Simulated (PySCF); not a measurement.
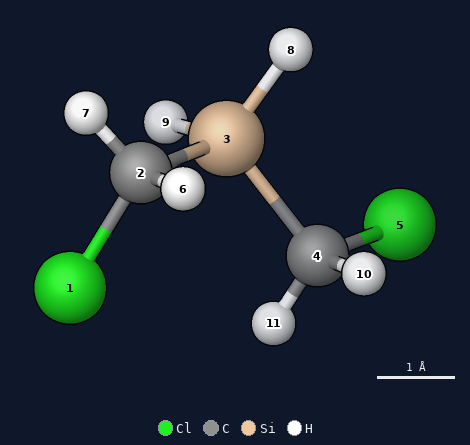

The starting structure (ball-and-stick view, seen at a tilt; atoms are numbered from 1 in the order of the input).

C₂H₆Cl₂Si: geometry relaxation

C₂H₆Cl₂Si, SMILES ClC[SiH2]CCl, computed with PBE0-D3(BJ)/def2-SVP geometry optimisation, gas phase (PySCF 2.14.0).

Input:
```
{"job": {"xc": "PBE0", "basis": "def2-SVP", "d3": "d3bj", "grid": 1, "shake": 0.01, "kind": "geom"}, "charge": 0, "multiplicity": 1}
Cl    -1.364300    -2.092800     0.014740
C     -1.558710    -0.332090     0.379010
Si    -0.163330     0.617680    -0.507410
C      1.539580    -0.085740     0.148410
Cl     2.843090     0.807990    -0.620690
H     -1.534820    -0.231040     1.461880
H     -2.527710    -0.030680     0.032360
H     -0.235850     2.041240    -0.145990
H     -0.231020     0.396240    -1.919540
H      1.628450     0.021650     1.237410
H      1.642720    -1.138280    -0.095850
```

The first line tells a small driver script what to run in PySCF; the rest is the geometry in Å.

Run on 1 CPU thread, shared host.

Run as:
```bash
OMP_NUM_THREADS=1 python <driver script> task.json out
```

Log:
```
step   0  E = -1288.75890906  max force = 0.034236
step   1  E = -1288.76225394  max force = 0.006201
step   2  E = -1288.76289445  max force = 0.003162
step   3  E = -1288.76300212  max force = 0.001274
step   4  E = -1288.76303123  max force = 0.000739
step   5  E = -1288.76305310  max force = 0.000522
step   6  E = -1288.76306431  max force = 0.000649
step   7  E = -1288.76307731  max force = 0.000663
step   8  E = -1288.76308668  max force = 0.000497
step   9  E = -1288.76309093  max force = 0.000150
optimisation converged
```

Trajectory as extended XYZ (Å, eV, eV/Å), 10 frames, from step=0 to step=9:
```
11
Properties=species:S:1:pos:R:3:forces:R:3 step=0 energy=-35068.91616
Cl   -1.3643   -2.0928    0.0147   -0.0426   0.2074   0.0265
C    -1.5587   -0.3321    0.3790    0.9637  -0.4538  -0.3086
Si   -0.1633    0.6177   -0.5074    0.9219  -0.8261   1.7605
C     1.5396   -0.0857    0.1484   -1.3441   0.4943  -0.0572
Cl    2.8431    0.8080   -0.6207    0.5659   0.3480  -0.2941
H    -1.5348   -0.2310    1.4619    0.0671   0.1266   0.3822
H    -2.5277   -0.0307    0.0324   -0.9383   0.2234  -0.3095
H    -0.2359    2.0412   -0.1460   -0.0540   0.4326   0.0224
H    -0.2310    0.3962   -1.9195   -0.1180  -0.1137  -1.1792
H     1.6284    0.0216    1.2374   -0.0223   0.0331   0.0722
H     1.6427   -1.1383   -0.0959    0.0006  -0.4717  -0.1151
11
Properties=species:S:1:pos:R:3:forces:R:3 step=1 energy=-35069.00718
Cl   -1.7108   -1.7455    0.1375    0.0311  -0.1381  -0.0295
C    -1.5737    0.0298    0.3349   -0.2578   0.0149   0.2208
Si    0.0365    0.6337   -0.4585   -0.2742  -0.0370  -0.3189
C     1.4701   -0.4273    0.1614    0.2031   0.0355  -0.0319
Cl    2.9725    0.2828   -0.5358   -0.0519  -0.1078   0.0669
H    -1.5835    0.2380    1.4186    0.0061  -0.0080  -0.0824
H    -2.4957    0.4680   -0.0880    0.2580   0.0613  -0.0094
H     0.2047    2.0819   -0.1142    0.1169  -0.1290   0.0369
H    -0.0592    0.4737   -1.9437    0.0295   0.0373   0.1140
H     1.5670   -0.4160    1.2561    0.0150   0.0213   0.0328
H     1.4040   -1.4825   -0.1600   -0.0759   0.2497   0.0006
11
Properties=species:S:1:pos:R:3:forces:R:3 step=2 energy=-35069.02461
Cl   -1.7166   -1.7601    0.1247    0.0048   0.0431  -0.0090
C    -1.5767    0.0182    0.3414   -0.0206  -0.0530   0.0866
Si    0.0259    0.6284   -0.4666   -0.1122  -0.0476  -0.0825
C     1.4692   -0.4111    0.1633    0.1626   0.1068  -0.0054
Cl    2.9789    0.2714   -0.5360   -0.0417  -0.0609   0.0375
H    -1.5828    0.2226    1.4235    0.0035  -0.0219  -0.0187
H    -2.4787    0.4793   -0.0865    0.0306   0.0195  -0.0365
H     0.2258    2.0640   -0.1116    0.0262   0.0043   0.0260
H    -0.0675    0.4757   -1.9467   -0.0013   0.0065   0.0191
H     1.5666   -0.3931    1.2589   -0.0197   0.0115  -0.0117
H     1.3877   -1.4588   -0.1559   -0.0321  -0.0083  -0.0054
11
Properties=species:S:1:pos:R:3:forces:R:3 step=3 energy=-35069.02754
Cl   -1.7209   -1.7621    0.1088   -0.0045   0.0172  -0.0059
C    -1.5768    0.0116    0.3452    0.0267  -0.0259   0.0053
Si    0.0202    0.6265   -0.4702    0.0083  -0.0113   0.0259
C     1.4735   -0.4007    0.1643    0.0655   0.0536  -0.0486
Cl    2.9879    0.2582   -0.5377   -0.0275  -0.0220   0.0169
H    -1.5820    0.2068    1.4279   -0.0019  -0.0084   0.0039
H    -2.4712    0.4832   -0.0859   -0.0167   0.0104  -0.0096
H     0.2300    2.0597   -0.1094   -0.0122   0.0146   0.0036
H    -0.0784    0.4762   -1.9483   -0.0061  -0.0030  -0.0095
H     1.5671   -0.3726    1.2596   -0.0185   0.0074   0.0027
H     1.3823   -1.4501   -0.1459   -0.0131  -0.0325   0.0153
11
Properties=species:S:1:pos:R:3:forces:R:3 step=4 energy=-35069.02833
Cl   -1.7220   -1.7633    0.0950   -0.0044   0.0012  -0.0027
C    -1.5747    0.0073    0.3462    0.0171  -0.0056  -0.0207
Si    0.0194    0.6270   -0.4708    0.0280   0.0060   0.0306
C     1.4761   -0.3950    0.1645    0.0161   0.0083  -0.0380
Cl    2.9926    0.2493   -0.5403   -0.0104  -0.0047   0.0049
H    -1.5798    0.1948    1.4300   -0.0026  -0.0057   0.0068
H    -2.4674    0.4841   -0.0838   -0.0129   0.0041   0.0071
H     0.2270    2.0610   -0.1088   -0.0177   0.0059  -0.0039
H    -0.0844    0.4768   -1.9486   -0.0018  -0.0014  -0.0083
H     1.5660   -0.3574    1.2598   -0.0059   0.0057   0.0060
H     1.3789   -1.4477   -0.1348   -0.0055  -0.0137   0.0184
11
Properties=species:S:1:pos:R:3:forces:R:3 step=5 energy=-35069.02893
Cl   -1.7223   -1.7656    0.0757   -0.0015  -0.0086  -0.0010
C    -1.5718    0.0015    0.3455   -0.0004   0.0081  -0.0256
Si    0.0198    0.6288   -0.4708    0.0195   0.0083   0.0119
C     1.4790   -0.3886    0.1655   -0.0269  -0.0209  -0.0015
Cl    2.9969    0.2393   -0.5447    0.0080   0.0076  -0.0073
H    -1.5765    0.1780    1.4312    0.0009  -0.0040   0.0042
H    -2.4644    0.4839   -0.0794   -0.0025  -0.0003   0.0144
H     0.2192    2.0644   -0.1090   -0.0117  -0.0015  -0.0048
H    -0.0890    0.4783   -1.9487    0.0058   0.0014  -0.0018
H     1.5659   -0.3379    1.2609    0.0086   0.0054   0.0023
H     1.3751   -1.4456   -0.1178    0.0001   0.0046   0.0091
11
Properties=species:S:1:pos:R:3:forces:R:3 step=6 energy=-35069.02923
Cl   -1.7218   -1.7681    0.0615    0.0005  -0.0071  -0.0011
C    -1.5703   -0.0029    0.3435   -0.0087   0.0080  -0.0156
Si    0.0201    0.6303   -0.4706    0.0032   0.0041  -0.0045
C     1.4800   -0.3841    0.1678   -0.0334  -0.0221   0.0212
Cl    2.9979    0.2346   -0.5489    0.0132   0.0092  -0.0108
H    -1.5739    0.1653    1.4307    0.0039  -0.0032   0.0010
H    -2.4641    0.4826   -0.0755    0.0023  -0.0013   0.0104
H     0.2120    2.0670   -0.1093   -0.0044  -0.0029  -0.0014
H    -0.0884    0.4799   -1.9487    0.0088   0.0019   0.0020
H     1.5678   -0.3242    1.2628    0.0130   0.0050  -0.0016
H     1.3726   -1.4438   -0.1048    0.0018   0.0084   0.0003
11
Properties=species:S:1:pos:R:3:forces:R:3 step=7 energy=-35069.02958
Cl   -1.7208   -1.7725    0.0412    0.0021  -0.0017  -0.0015
C    -1.5694   -0.0097    0.3396   -0.0126   0.0025   0.0001
Si    0.0198    0.6321   -0.4700   -0.0133  -0.0014  -0.0172
C     1.4806   -0.3776    0.1727   -0.0245  -0.0127   0.0341
Cl    2.9970    0.2314   -0.5557    0.0116   0.0071  -0.0101
H    -1.5706    0.1471    1.4286    0.0055  -0.0020  -0.0024
H    -2.4654    0.4793   -0.0706    0.0050  -0.0011   0.0016
H     0.2015    2.0700   -0.1089    0.0033  -0.0022   0.0035
H    -0.0839    0.4818   -1.9485    0.0086   0.0008   0.0042
H     1.5728   -0.3052    1.2668    0.0117   0.0037  -0.0050
H     1.3702   -1.4402   -0.0867    0.0026   0.0070  -0.0072
11
Properties=species:S:1:pos:R:3:forces:R:3 step=8 energy=-35069.02984
Cl   -1.7199   -1.7774    0.0226    0.0023   0.0023  -0.0015
C    -1.5701   -0.0167    0.3353   -0.0090  -0.0028   0.0086
Si    0.0186    0.6329   -0.4691   -0.0161  -0.0028  -0.0162
C     1.4811   -0.3709    0.1787   -0.0085  -0.0020   0.0256
Cl    2.9944    0.2326   -0.5623    0.0051   0.0037  -0.0053
H    -1.5688    0.1303    1.4257    0.0035  -0.0009  -0.0033
H    -2.4676    0.4748   -0.0679    0.0040  -0.0004  -0.0047
H     0.1919    2.0716   -0.1071    0.0055  -0.0008   0.0055
H    -0.0772    0.4828   -1.9480    0.0047  -0.0009   0.0033
H     1.5794   -0.2880    1.2714    0.0059   0.0019  -0.0045
H     1.3701   -1.4355   -0.0711    0.0024   0.0026  -0.0076
11
Properties=species:S:1:pos:R:3:forces:R:3 step=9 energy=-35069.02996
Cl   -1.7188   -1.7816    0.0110    0.0016   0.0024  -0.0009
C    -1.5716   -0.0223    0.3320   -0.0021  -0.0041   0.0074
Si    0.0170    0.6327   -0.4680   -0.0077  -0.0009  -0.0062
C     1.4817   -0.3656    0.1835    0.0025   0.0030   0.0069
Cl    2.9917    0.2379   -0.5661   -0.0006   0.0015  -0.0001
H    -1.5696    0.1195    1.4231   -0.0002  -0.0003  -0.0021
H    -2.4697    0.4703   -0.0685    0.0014  -0.0003  -0.0055
H     0.1855    2.0716   -0.1045    0.0030   0.0001   0.0038
H    -0.0719    0.4826   -1.9471    0.0002  -0.0015   0.0011
H     1.5847   -0.2772    1.2752    0.0001   0.0005  -0.0013
H     1.3727   -1.4314   -0.0622    0.0018  -0.0004  -0.0030
```

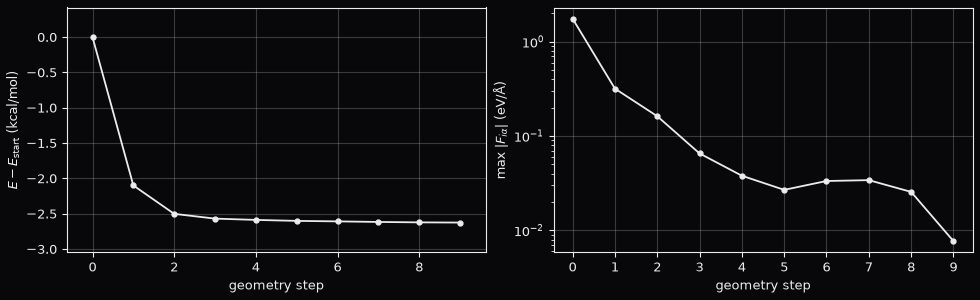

Progress of the relaxation, step by step (steps are counted from 0).

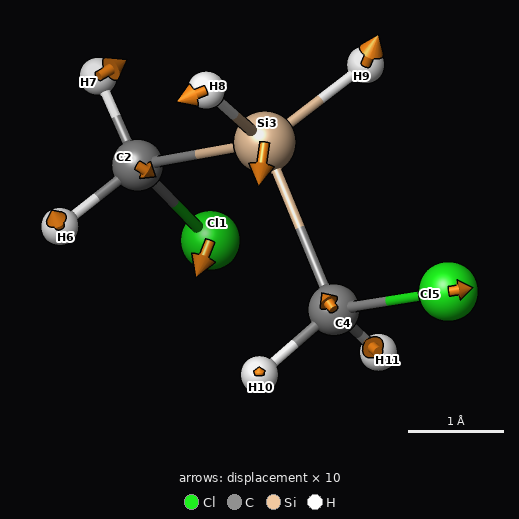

The starting structure with the displacements as orange arrows, magnified 10 times (ball-and-stick view, seen at a tilt). The two geometries are laid on each other by the best rigid fit. Si3 moves most after the best rigid fit: 0.049 Å. Largest moves by element: Si 0.049 Å, Cl 0.044 Å, H 0.043 Å, C 0.026 Å. Among the contacts that change: Si3–C4 1.956 → 1.889 Å, Si3–H9 1.431 → 1.489 Å, C4–Cl5 1.758 → 1.791 Å, C2–H7 1.072 → 1.100 Å. Among the angles that change: H8–Si3–H9 113.0° → 110.2°. Over 9 geometry steps the energy falls by 2.62 kcal/mol. Largest force component: 1.8 eV/Å at the start, 0.0077 eV/Å at the end. (Atoms are counted from 1 in the order of the input.)

Results in brief:

- outcome: converged
- total energy: −1288.763091 hartree
- dipole moment: 2.02 D
- point group: C1
- wall time: 30 s
- peak memory: 0.47 GiB

Hardware: one thread of Intel Xeon 6975P-C. The machine was shared with other jobs.
